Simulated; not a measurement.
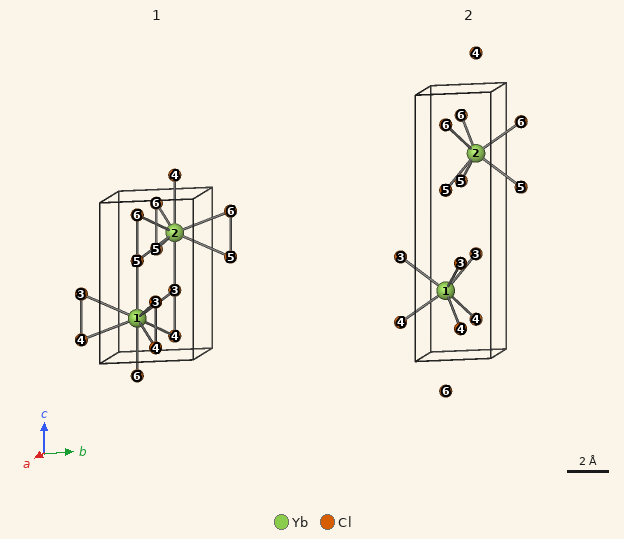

Two geometries of crystalline YbCl₂ (a generated structure, set up in P6_3/mmc) (coarse preliminary run), drawn at one scale. One is the start of a relaxation, the other its converged end. Style: ball-and-stick. Shown: the cell of the calculation, slightly off an axis.

Level of theory: DFT PBE, scalar-relativistic, plane waves, PAW. Set-up: plane-wave cutoff 420 eV; k-point mesh 6 × 6 × 2; occupations gaussian; smearing width 0.1 eV; no spin polarisation; cell and atoms relaxed; force threshold 0.04 eV/Å; at most 70 steps.

**Which of the two is the end point?**

Structure 2 is the relaxed one. The largest moves relative to the cell, 0.26 Å, are those of Cl3, Cl4, Cl5 and Cl6. Cl6 goes along −c. Yb stays in place. The volume changes by +8.2 %, with a = b 4.848 → 3.919 Å (−19.2 %), c 7.970 → 13.192 Å (+65.5 %). Near-neighbour distances that change, for instance: Yb1–Cl5 2.849 → 4.975 Å, Cl3–Cl4 2.271 → 3.242 Å, Yb1–Cl3 3.020 → 2.783 Å. Bonds break, among them: Yb1–Cl5 (2.85 → 4.98 Å), Yb1–Cl6 (2.85 → 4.98 Å), Yb2–Cl3 (2.85 → 4.98 Å), Yb2–Cl4 (2.85 → 4.98 Å). Bond angles that change, for instance: Yb1–Cl3–Yb1 106.7° → 89.5°, Cl3–Yb1–Cl3 106.7° → 89.5°, Cl3–Yb1–Cl4 124.8° → 132.0°. The space group stays P6_3/mmc (No. 194). Over 15 accepted moves (17 points after the start) the energy falls by 843 meV per atom. Largest force component: 6.2 eV/Å at the start, 0.0036 eV/Å at the end. The pressure goes from 8.07 to 0.16 GPa. The SCF was repeated twice at an unchanged geometry on a basis and grid sized afresh for the cell, which shifted the energy by 43.7 meV per atom at most.

Limits of the set-up: layers or molecules are held without a dispersion correction, so their spacing is unreliable; 4f states are treated without a Hubbard U.

Run time: the PBE cell relaxation behind this (6 atoms in its input) took 2.7 min (wall time) on one thread of Arm Neoverse V1, with a peak memory of 0.44 GiB. Command: `dft run input.yaml --threads 1 --pin off --max-ram 2560MiB --backend cpu --events-out ev --progress --plain --runs-dir out`. The host was shared, and the program was a development build.
